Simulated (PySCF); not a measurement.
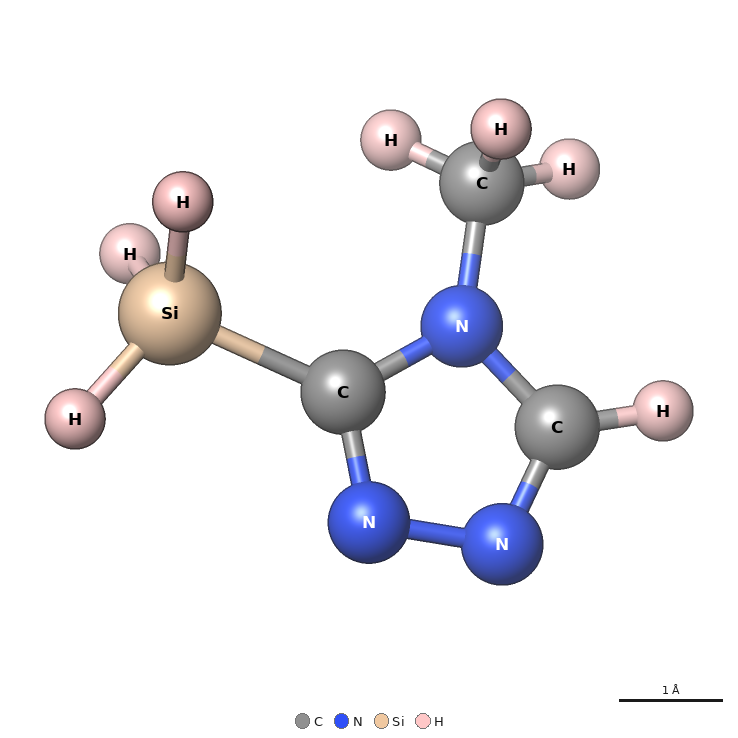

Depth is shown by fading: the farther an atom, the more it takes the colour of the background. The geometry was computed by an optimisation with GFN2-xTB. No frequency run is at hand to confirm it as a minimum. Masses are those of the most abundant isotopes; constants are for the rigid equilibrium geometry.

What kind of rotor is it, and what are its rotational constants in cm⁻¹?

An asymmetric top (C1): A = 0.121, B = 0.0666, C = 0.0440 cm⁻¹. Ray's parameter κ is −0.41, nearer the prolate limit.

Run time: the TDDFT CAM-B3LYP/def2-SVPD run behind this (14 atoms in its input) took 38 s of wall time on one thread (processor not recorded).
